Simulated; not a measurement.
# The Cl-GeGe-Cl chair monolayer under a gate

Wanted: Fermi level and gate voltage of the Cl-GeGe-Cl chair monolayer as it is charged.

Calculated with an electronic-structure code; plane-wave DFT, LDA, built-in PAW, in the first sound run; inputs show where later runs differ.

## Step 1: Starting point

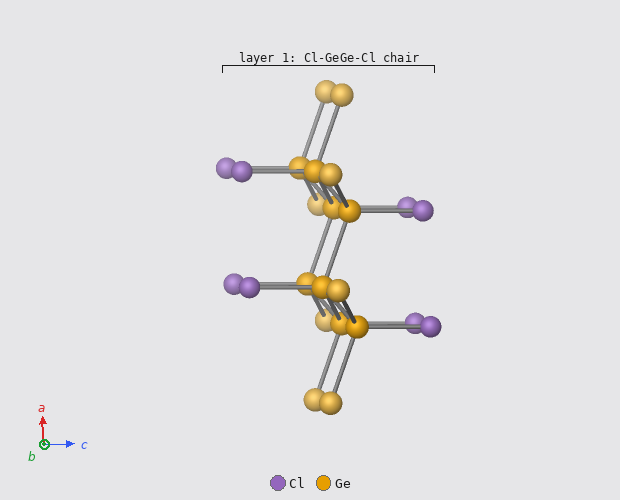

The cell as given, from the side, with the c axis across the page (chlorine purple, germanium orange). 2×2×1 cells are drawn. Some periodic images of atoms are drawn too.

The cell holds 4 atoms: 2 Cl and 2 Ge. Cell: a = 3.960 Å, b = 3.960 Å, c = 41.440 Å, α = 90.0°, β = 90.0°, γ = 120.0°. Vacuum lies along c.

## Step 2: Relaxing the slab

The starting cell is a guess, so the in-plane lattice and the atoms are relaxed first, with the slab cut off from its images along the normal.

Input file input.yaml:

```yaml
crystal:
  lattice:
    - [3.96, 0.0, 0.0]
    - [-1.98, 3.429460599, 0.0]
    - [0.0, 0.0, 41.4399999986]
  atoms:
    - { symbol: Cl, position: [0.6666666667, 0.3333333333, 0.4367760618] }
    - { symbol: Ge, position: [0.6666666667, 0.3333333333, 0.4903474903] }
    - { symbol: Ge, position: [0.3333333333, 0.6666666667, 0.5096525097] }
    - { symbol: Cl, position: [0.3333333333, 0.6666666667, 0.5632239382] }
  periodic: [true, true, false]
kpoints:
  mp_grid: { grid: [12, 12, 1] }
hamiltonian:
  xc: lda
scf:
  occupations: { method: fermi_dirac, width: 0.05 }
  convergence: { dr2_threshold: 1.0e-09 }
relax:
  f_tol: 0.004
  max_steps: 90
  cell: {}
output:
  write_potential: true
  write_density: true
  volumetric_format: npy
```

On the command line:

```console
$ dft run input.yaml --threads 4 --pin off --max-ram 12288MiB --backend cpu --events-out ev --progress --plain --runs-dir out
```

Numbers of over 12 decimals in the logs are rounded to 6 here.

Output:

```text
Warning: relax.cell: scf.convergence.dr2_threshold = 1e-9 eV is looser than the 1.72222566717e-10 eV advised for a relaxation that steers and ends on the stress (1e-10 eV for each atom of the cell: 4, times the square of relax.cell.stress_2d_tol = 0.05 N/m over 15.2 Å (the atoms' height at the walk's start and 5 Å past either face), 3.281e-2 GPa, over a crystal's default 0.05). What an SCF threshold leaves in a stress goes as its square root, and in the free energy as the threshold itself, and one threshold admits the most on a small cell: [figures from the program's tests cut] Set scf.convergence.dr2_threshold to 1.72222566717e-10 eV or tighter. [rest of the remark cut]
Engine: dft, aarch64-unknown-linux-gnu
Pseudopotentials: kind: paw
Pseudopotential: Cl, paw, valence charge 7, recommended cutoff 420 eV (normal), Cl.paw
Pseudopotential: Ge, paw, valence charge 14, recommended cutoff 420 eV (normal), Ge.paw
Functional definition: SPW92
  exchange = slater_x
  correlation = pw_c
Crystal: 4 atoms, lattice volume = 562.783 Å³
Basis set: ecut = 420 eV, 11119 PW (Γ)
Bands: 26, of which v1, the nominal top of the filled ones, is band 21 counted from 1 (20 counted from 0)
Symmetry: 12 space group operations
Space group: P-3m1 (ITA 164), of the structure as read, at distance tolerance 8.3e-5 Å
k-points: 19 of 144
Non-local potential: Cl, projectors of the file, l = 0: 2, l = 1: 2, l = 2: 2
Non-local potential: Ge, projectors of the file, l = 0: 2, l = 1: 2, l = 2: 3, l = 3: 1
PAW form: soft (Blöchl's): semilocal exchange-correlation on the pseudo side does not see the compensation charge
PAW frozen core: Cl, regenerated for the run's functional, and the local potential with it (the file was generated under x = pbe(κ = 0.804, μ = 0.219515), c = pbe(β = 0.066725))
PAW frozen core: Ge, regenerated for the run's functional, and the local potential with it (the file was generated under x = pbe(κ = 0.804, μ = 0.219515), c = pbe(β = 0.066725))
PAW one-centre angular grid: Cl, 110 points (default); XC on 64 Gauss nodes
PAW one-centre angular grid: Ge, 590 points (default); XC on 64 Gauss nodes
Initial density: superposition of atomic densities (neutral atoms: chi_scale 0, normalization atom), corrected by the library's trained network
Initial wavefunctions: pseudopotential atomic-orbital guess
Functional: x = slater, c = lda
SCF iter   1: F=—  HF=-10521.256705 eV  |F-HF|=—  |Δ(HF+E_count)|=         —  Δρ=2.90e-3  dr2=1.38e-1  ethr=1.77e-3  ⟨swp⟩=11.1  Hψ=3154  notcnv=0
preconditioner: auto → Resta (q_TF=auto, 1.770 Å⁻¹)  ε∞=1.5  [insulator: Δε(μ)=0.723 eV  Ē_g=10.073 eV  σ=0.050 eV  W_gap=1.00  n_scr=22 (ndim 8)  ℏωp=7.3 eV  f_vac=0.794  D(μ)=0.00/eV (n_scr^D=0)  ε∞_Penn≈1.5  vacuum switching on, ρ_ref=7.4e-3 e/Å³]
SCF iter   2: F=—  HF=-10521.232133 eV  |F-HF|=—  |Δ(HF+E_count)|=   2.46e-2  Δρ=1.88e-3  dr2=3.97e-2  ethr=3.29e-4  ⟨swp⟩=4.1  Hψ=1065  notcnv=0  defer=10
SCF iter   3: F=—  HF=-10521.223072 eV  |F-HF|=—  |Δ(HF+E_count)|=   9.06e-3  Δρ=7.77e-4  dr2=1.77e-3  ethr=9.46e-5  ⟨swp⟩=3.0  Hψ=810  notcnv=0  defer=10
SCF iter   4: F=—  HF=-10521.222834 eV  |F-HF|=—  |Δ(HF+E_count)|=   2.39e-4  Δρ=1.36e-4  dr2=8.02e-5  ethr=4.21e-6  ⟨swp⟩=2.5  Hψ=881  notcnv=0  defer=10
SCF iter   5: F=—  HF=-10521.222794 eV  |F-HF|=—  |Δ(HF+E_count)|=   3.98e-5  Δρ=6.43e-5  dr2=1.29e-5  ethr=1.91e-7  ⟨swp⟩=3.2  Hψ=1038  notcnv=0  defer=10
SCF iter   6: F=—  HF=-10521.222789 eV  |F-HF|=—  |Δ(HF+E_count)|=   4.71e-6  Δρ=1.11e-5  dr2=6.58e-7  ethr=3.07e-8  ⟨swp⟩=2.2  Hψ=882  notcnv=0  defer=10
SCF iter   7: F=—  HF=-10521.222868 eV  |F-HF|=—  |Δ(HF+E_count)|=   7.90e-5  Δρ=3.50e-6  dr2=3.87e-8  ethr=1.57e-9  ⟨swp⟩=2.9  Hψ=1147  notcnv=0  defer=10
SCF iter   8: F=—  HF=-10521.222868 eV  |F-HF|=—  |Δ(HF+E_count)|=   2.75e-8  Δρ=1.14e-6  dr2=6.35e-9  ethr=9.21e-11  ⟨swp⟩=2.6  Hψ=983  notcnv=0  defer=10
SCF iter   9: F=-10521.222868 eV  HF=-10521.222868 eV  |F-HF|=2.71e-10  |Δ(HF+E_count)|=   2.54e-9  Δρ=2.61e-7  dr2=2.89e-10  ethr=2.38e-12  ⟨swp⟩=9.3  Hψ=4029  notcnv=0
SCF 1 converged in 9 iterations: F = -10521.222868 eV  dr2 = 2.89e-10
  greatest PAW one-centre occupation: 0.998 electrons in one spin orbital (limit 2), on the Ge atom at site 2 (counted from 0), in its partial waves of l = 2
relax step   1: F+E_penalty+E_count = -10521.22286798 eV  Δ(F+E_penalty+E_count) = +0.000e0 eV  max|allowed force component| = 1.129e0 eV/Å  Δτ_max = 0.0000 Å  P = +1.125 N/m  Ω = 562.783 Å³  fix = [c, alpha, beta]  reactions: c +0.000 N/m  (9 SCF iters, accepted)
Crystal: 4 atoms, lattice volume = 586.018 Å³
Basis set: ecut = 420 eV, 11503 PW (Γ)
Initial density: handed on by an earlier stage of this run
Initial wavefunctions: those handed on with the density
iter 1 solved again at ethr=2.65e-4 eV; its pass at ethr=3.10e-3 eV (dr2=1.11e-1 eV) is discarded
SCF iter   1: F=—  HF=-10521.378635 eV  |F-HF|=—  |Δ(HF+E_count)|=         —  Δρ=5.63e-3  dr2=1.17e-1  ethr=2.65e-4  ⟨swp⟩=2.1  Hψ=3374  notcnv=0
preconditioner: auto → Resta (q_TF=auto, 1.758 Å⁻¹)  ε∞=1.5  [insulator: Δε(μ)=0.232 eV  Ē_g=10.487 eV  σ=0.050 eV  W_gap=0.80  n_scr=22 (ndim 8)  ℏωp=7.2 eV  f_vac=0.804  D(μ)=0.07/eV (n_scr^D=0)  ε∞_Penn≈1.5  vacuum switching on, ρ_ref=8.0e-3 e/Å³]
SCF iter   2: F=—  HF=-10521.346620 eV  |F-HF|=—  |Δ(HF+E_count)|=   3.20e-2  Δρ=2.29e-3  dr2=1.55e-2  ethr=2.65e-4  ⟨swp⟩=3.2  Hψ=870  notcnv=0
SCF iter   3: F=—  HF=-10521.343545 eV  |F-HF|=—  |Δ(HF+E_count)|=   3.08e-3  Δρ=1.17e-3  dr2=4.18e-3  ethr=3.68e-5  ⟨swp⟩=3.2  Hψ=901  notcnv=0
SCF iter   4: F=—  HF=-10521.342902 eV  |F-HF|=—  |Δ(HF+E_count)|=   6.44e-4  Δρ=2.29e-4  dr2=5.35e-4  ethr=9.96e-6  ⟨swp⟩=2.5  Hψ=739  notcnv=0
SCF iter   5: F=—  HF=-10521.342799 eV  |F-HF|=—  |Δ(HF+E_count)|=   1.03e-4  Δρ=4.11e-5  dr2=6.22e-6  ethr=1.27e-6  ⟨swp⟩=2.9  Hψ=832  notcnv=0
SCF iter   6: F=—  HF=-10521.342804 eV  |F-HF|=—  |Δ(HF+E_count)|=   4.81e-6  Δρ=8.40e-6  dr2=4.27e-7  ethr=1.48e-8  ⟨swp⟩=3.1  Hψ=1033  notcnv=0
SCF iter   7: F=—  HF=-10521.342883 eV  |F-HF|=—  |Δ(HF+E_count)|=   7.95e-5  Δρ=2.18e-6  dr2=2.54e-8  ethr=1.02e-9  ⟨swp⟩=2.9  Hψ=977  notcnv=0
SCF iter   8: F=—  HF=-10521.342883 eV  |F-HF|=—  |Δ(HF+E_count)|=   1.99e-8  Δρ=6.42e-7  dr2=1.76e-9  ethr=6.05e-11  ⟨swp⟩=3.2  Hψ=1112  notcnv=0  defer=1
SCF iter   9: F=-10521.342883 eV  HF=-10521.342883 eV  |F-HF|=2.22e-10  |Δ(HF+E_count)|=   1.04e-8  Δρ=8.51e-8  dr2=3.83e-11  ethr=2.38e-12  ⟨swp⟩=10.4  Hψ=3459  notcnv=0
SCF 2 converged in 9 iterations: F = -10521.342883 eV  dr2 = 3.83e-11
[...]
SCF iter   4: F=—  HF=-10521.366389 eV  |F-HF|=—  |Δ(HF+E_count)|=   2.07e-5  Δρ=4.50e-5  dr2=2.60e-5  ethr=3.60e-7  ⟨swp⟩=2.7  Hψ=788  notcnv=0
SCF iter   5: F=—  HF=-10521.366382 eV  |F-HF|=—  |Δ(HF+E_count)|=   6.59e-6  Δρ=1.20e-5  dr2=5.05e-7  ethr=6.18e-8  ⟨swp⟩=2.8  Hψ=727  notcnv=0
SCF iter   6: F=—  HF=-10521.366462 eV  |F-HF|=—  |Δ(HF+E_count)|=   7.99e-5  Δρ=2.94e-6  dr2=2.31e-8  ethr=1.20e-9  ⟨swp⟩=3.2  Hψ=1017  notcnv=0
SCF iter   7: F=-10521.366462 eV  HF=-10521.366462 eV  |F-HF|=1.13e-10  |Δ(HF+E_count)|=   4.12e-8  Δρ=3.67e-7  dr2=6.74e-10  ethr=2.38e-12  ⟨swp⟩=9.5  Hψ=4203  notcnv=0
SCF 3 converged in 7 iterations: F = -10521.366462 eV  dr2 = 6.74e-10
  Residual-converged pass: ⟨swp⟩=1.1  Hψ=575  notcnv=0  max |occ|·‖R‖ = 7.0e-9 eV (tolerance 1.0e-8 eV)  dr2=6.74e-10  dr2_onsite=6.63e-11  max |Δocc| = 5.8e-14
relax step   3: F+E_penalty+E_count = -10521.36646208 eV  Δ(F+E_penalty+E_count) = -2.358e-2 eV  max|allowed force component| = 1.976e-1 eV/Å  Δτ_max = 0.0394 Å  P = +0.397 N/m  Ω = 584.904 Å³  energy of the carried Pulay correction = -3.853e-4 eV  fix = [c, alpha, beta]  reactions: c +0.000 N/m  (7 SCF iters, accepted)
[...]
relax step   4: F+E_penalty+E_count = -10521.36918711 eV  Δ(F+E_penalty+E_count) = -2.725e-3 eV  max|allowed force component| = 9.733e-3 eV/Å  Δτ_max = 0.0088 Å  P = +0.143 N/m  Ω = 587.762 Å³  energy of the carried Pulay correction = -4.340e-4 eV  fix = [c, alpha, beta]  reactions: c +0.000 N/m  (7 SCF iters, accepted)
[...]
relax step   5: F+E_penalty+E_count = -10521.36942618 eV  Δ(F+E_penalty+E_count) = -2.391e-4 eV  max|allowed force component| = 1.350e-2 eV/Å  Δτ_max = 0.0018 Å  P = +0.047 N/m  Ω = 589.691 Å³  energy of the carried Pulay correction = -4.667e-4 eV  fix = [c, alpha, beta]  reactions: c +0.000 N/m  (6 SCF iters, accepted)
[...]
relax step   6: F+E_penalty+E_count = -10521.36946113 eV  Δ(F+E_penalty+E_count) = -3.495e-5 eV  max|allowed force component| = 9.637e-4 eV/Å  Δτ_max = 0.0010 Å  P = +0.007 N/m  Ω = 590.652 Å³  energy of the carried Pulay correction = -4.830e-4 eV  fix = [c, alpha, beta]  reactions: c +0.000 N/m  (6 SCF iters, accepted)
Initial wavefunctions: pseudopotential atomic-orbital guess (no wavefunctions were taken with the density)
iter 1 solved again at ethr=7.25e-7 eV; its pass at ethr=3.10e-3 eV (dr2=3.05e-4 eV) is discarded
SCF iter   1: F=—  HF=-10521.358198 eV  |F-HF|=—  |Δ(HF+E_count)|=         —  Δρ=4.09e-4  dr2=2.16e-5  ethr=7.25e-7  ⟨swp⟩=4.7  Hψ=4868  notcnv=0
preconditioner: auto → Resta (q_TF=auto, 1.756 Å⁻¹)  ε∞=1.5  [insulator: Δε(μ)=0.306 eV  Ē_g=10.407 eV  σ=0.050 eV  W_gap=0.90  n_scr=22 (ndim 8)  ℏωp=7.2 eV  f_vac=0.801  D(μ)=0.04/eV (n_scr^D=0)  ε∞_Penn≈1.5  vacuum switching on, ρ_ref=7.9e-3 e/Å³]
SCF iter   2: F=—  HF=-10521.365429 eV  |F-HF|=—  |Δ(HF+E_count)|=   7.23e-3  Δρ=2.05e-4  dr2=5.39e-6  ethr=5.14e-8  ⟨swp⟩=2.6  Hψ=859  notcnv=0
SCF iter   3: F=—  HF=-10521.369816 eV  |F-HF|=—  |Δ(HF+E_count)|=   4.39e-3  Δρ=1.43e-5  dr2=4.32e-7  ethr=1.28e-8  ⟨swp⟩=2.7  Hψ=752  notcnv=0
SCF iter   4: F=—  HF=-10521.370005 eV  |F-HF|=—  |Δ(HF+E_count)|=   1.89e-4  Δρ=2.27e-6  dr2=5.90e-8  ethr=1.03e-9  ⟨swp⟩=3.8  Hψ=1038  notcnv=0
SCF iter   5: F=—  HF=-10521.370009 eV  |F-HF|=—  |Δ(HF+E_count)|=   4.66e-6  Δρ=6.16e-7  dr2=4.49e-9  ethr=1.40e-10  ⟨swp⟩=3.1  Hψ=816  notcnv=0
SCF iter   6: F=-10521.370010 eV  HF=-10521.370010 eV  |F-HF|=5.06e-8  |Δ(HF+E_count)|=   2.42e-7  Δρ=1.72e-7  dr2=4.10e-10  ethr=2.38e-12  ⟨swp⟩=16.7  Hψ=3926  notcnv=0
SCF 7 converged in 6 iterations: F = -10521.370010 eV  dr2 = 4.10e-10
relax step   7: F+E_penalty+E_count = -10521.37000967 eV  Δ(F+E_penalty+E_count) = -5.485e-4 eV  max|allowed force component| = 7.210e-4 eV/Å  Δτ_max = 0.0000 Å  P = +0.011 N/m  Ω = 590.652 Å³  fix = [c, alpha, beta]  reactions: c +0.000 N/m  stress off target by 1.10e-2 N/m on what of the cell is left free  SCF on the basis re-selected at this cell (its energy is not comparable with the rows above)  (6 SCF iters)
basis re-selected at this cell: Δ(F+E_penalty+E_count) = -5.485e-4 eV, ΔP = +0.004 N/m vs the last step (what re-selecting the basis moved, of the pressure what is left beyond the Pulay correction that the steps carried, after the strain that the cell walked since its last selection, with what the two solves' SCF thresholds leave and, on support functions, any second-order correction that the steps lacked; it is no measure of the basis error at this ecutwfc). The dense FFT grid was sized anew with the basis: this SCF ran on 30×30×288 points, the steps before it on 27×27×288, so part of this shift can come from that change (see relax.cell in the input reference). [rest of the remark cut]
WARN: The output density's exchange-correlation potential varies sharply where the density is thin. Do not read a vacuum level from v_tot or v_xc, or from such a field of the output density. On a cell that repeats whose density bears no net charge and no dipole along the vacuum's axis use v_es (v_loc + v_h of the components); under efield.dipole_correction with no amplitude use v_es + v_field, which holds any externa [...]
SCF converged after 6 iterations
Free energy (F): -10521.370010 eV
Harris-Foulkes:  -10521.370010 eV  (|F-HF|=5.06e-8)
Internal energy: -10521.369565 eV  (E = F + TS)
E sigma→0 (E₀):  -10521.369788 eV
Entropy (-TS):   -0.000444 eV (-0.111 meV/atom)
Fermi energy:    -6.030569 eV
--- Per-component energies (eV) ---
  E_band       = -889.166090
  E_kinetic    = 544.443041
  E_local      = -102382.276148  (includes V_loc(G=0)·N_el)
  E_nonlocal   = 904.708506
  E_hartree    = 50522.686589
  E_xc         = -360.404606
  E_vxc        = -370.775727  (∫ρ·V_xc dr)
  E_paw        = -5133.304871  (= ΣΔE_a)
  E_vpaw       = -630.643679  (= ΣTr[D̂ρ^β])
  E_aug_tail   = 0.000776  (compensation charges beyond the density's cutoff)
  E_ewald      = 45378.579512
  E_core_change = 4.197636  (= ΣΔE_core)
  E_smearing   = -0.000444  (= −TS)
  E_closure    = -0.000000  (closes the sum)
  Σ components = -10521.370010   (vs F -10521.370010, Δ=0.00e0)
--- Forces (eV/Å), atoms counted from 1 ---
  atom   1  Cl    -0.00000000    -0.00000000    -0.00072098
  atom   2  Ge     0.00000000     0.00000000     0.00040392
  atom   3  Ge     0.00000000    -0.00000000    -0.00040392
  atom   4  Cl     0.00000000     0.00000000     0.00072098
  max |Σ_I F_I| component: 1.85e-17 eV/Å
--- 2D stress c σ (N/m, compression-positive) ---
        0.011041       0.000000       0.000000
        0.000000       0.011041      -0.000000
        0.000000      -0.000000       0.000000
  P = ½ c Tr σ = 0.0110 N/m
--- Band table (eV; the first three rows and the last of 19) ---
  k-point 0: bands = [... 17 lower, -8.4341, -8.4341, -6.2092, -6.2092, -5.9036, -4.2583, -2.4180, -2.4180, ... 1 higher]
  k-point 1: bands = [... 17 lower, -8.4999, -8.4460, -7.0377, -6.3204, -5.0043, -4.1695, -2.4862, -2.1493, ... 1 higher]
  k-point 2: bands = [... 17 lower, -8.6663, -8.4813, -7.7431, -6.5667, -4.3793, -3.9771, -2.1931, -1.4581, ... 1 higher]
  k-point 18: bands = [... 17 lower, -9.1935, -8.7625, -8.7625, -8.0584, -2.4842, -2.4842, -0.8021, -0.3447, ... 1 higher]
  the weakly bound empty levels are not read free of the cell's end (no_gap_told)
--- Relaxed structure (6 steps of the walk, 6 accepted, 1 SCFs on fresh bases) ---
  F+E_penalty+E_count = -10521.37000967 eV   max|allowed force component| = 7.210e-4 eV/Å   (the final SCF, on the basis selected at the relaxed cell)
  cell:  # Å, volume = 590.6520 Å³
    - [4.056866, 0.0, 0]
    - [-2.028433, 3.513349, 0]
    - [0, 0, 41.4399999986]
  atoms:
    - { symbol: Cl, position: [0.666667, 0.333333, 0.439881] }
    - { symbol: Ge, position: [0.666667, 0.333333, 0.491755] }
    - { symbol: Ge, position: [0.333333, 0.666667, 0.508245] }
    - { symbol: Cl, position: [0.333333, 0.666667, 0.560119] }
```

It took 50 s on 4 threads of Arm Neoverse N1, shared host; peak memory 0.96 GiB.

The steps of the relaxation:

```
step  energy less that of the first step (eV)  largest force component (eV/Å)  volume (Å³)
   1                                   0.0000                          1.1286       562.78
   2                                  -0.1200                          0.4665       586.02
   3                                  -0.1436                          0.1976       584.90
   4                                  -0.1463                          0.0097       587.76
   5                                  -0.1466                          0.0135       589.69
   6                                  -0.1466                          0.0010       590.65
  7*                                  -0.1471                          0.0007       590.65
```

Relaxation steps marked * repeat the geometry before them on a plane-wave basis chosen anew for their cell, so energy and pressure can jump there.

The run keeps the 12 symmetry operations that it works with, so distortions that break them were not tested.

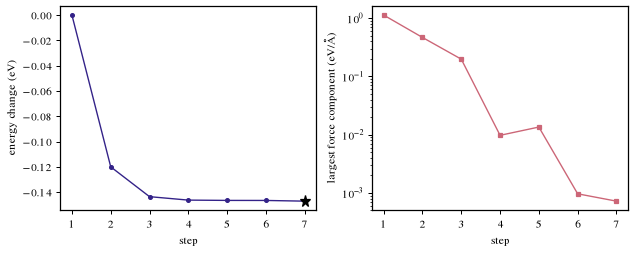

Energy and largest force along the relaxation. Stars mark steps on a basis chosen anew.

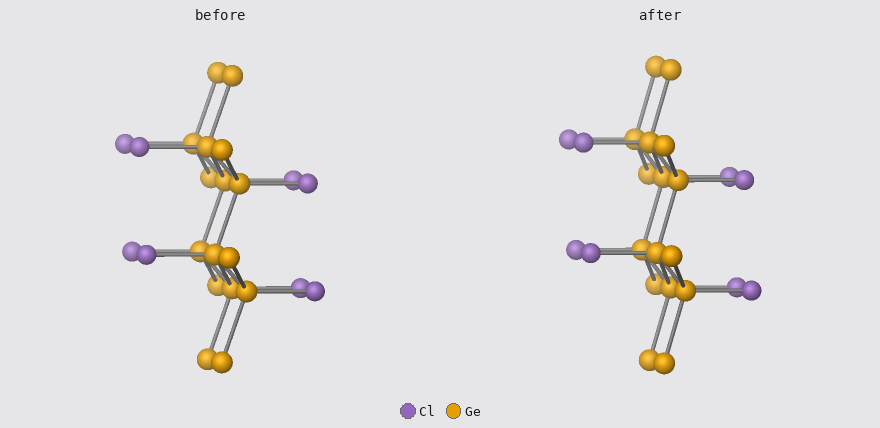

The structure before and after the relaxation, drawn at the same scale.

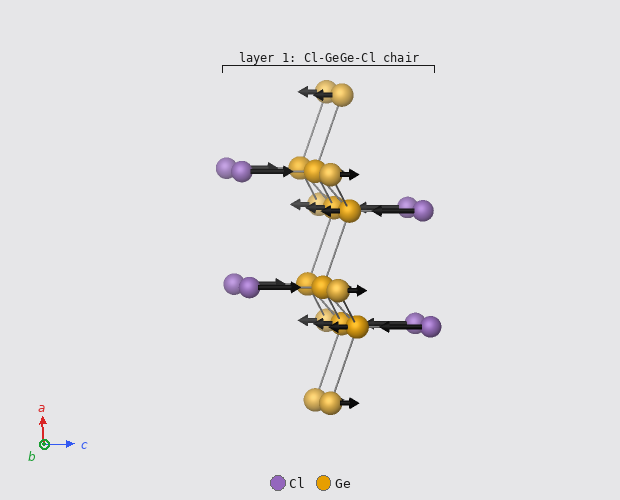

Displacements in the relaxation, exaggerated, measured against the changing cell; the longest in the cell stands for 0.13 Å. 2×2×1 cells are drawn. Some periodic images of atoms are drawn too.

```
cell as run  before  after  change
      a (Å)   3.960  4.057  +2.4 %
      b (Å)   3.960  4.057  +2.4 %
```

The atoms that moved most (Å, along periodic axes as changes of fractional coordinates times the final cell, across vacuum about the mean position):

```
atom     dx     dy      dz  length
 Cl1  0.000  0.000   0.129   0.129
 Cl4  0.000  0.000  -0.129   0.129
 Ge3  0.000  0.000  -0.058   0.058
 Ge2  0.000  0.000   0.058   0.058
```

The relaxed structure:

```xyz
4
Lattice="4.0569 0.0000 0.0000 -2.0284 3.5133 0.0000 0.0000 0.0000 41.4400" Properties=species:S:1:pos:R:3
Cl    2.0284    1.1711   18.2287
Ge    2.0284    1.1711   20.3783
Ge    0.0000    2.3422   21.0617
Cl    0.0000    2.3422   23.2113
```

Numbers from this step:

| Quantity | Value |
| --- | --- |
| energy at zero smearing | -10521.3698 eV |

The lattice constant a goes from 3.960 to 4.057 Å.

(Continued in part 2 of 4.)

[Logs are printed without paths, hosts, clocks, repeated set-up lines and the standing remarks that a program may print on its own settings, such as how far it seeks lower states.]

[Hosts, paths, dates, database ids (printed as entryN), source tags and the programs' standing remarks are cut or masked in the printed files.]

[Maps of the electrostatic potential energy from the program leave out the sawtooth potential of an applied field or a dipole correction, so their vacuum need not be flat; planar profiles and work functions include it.]
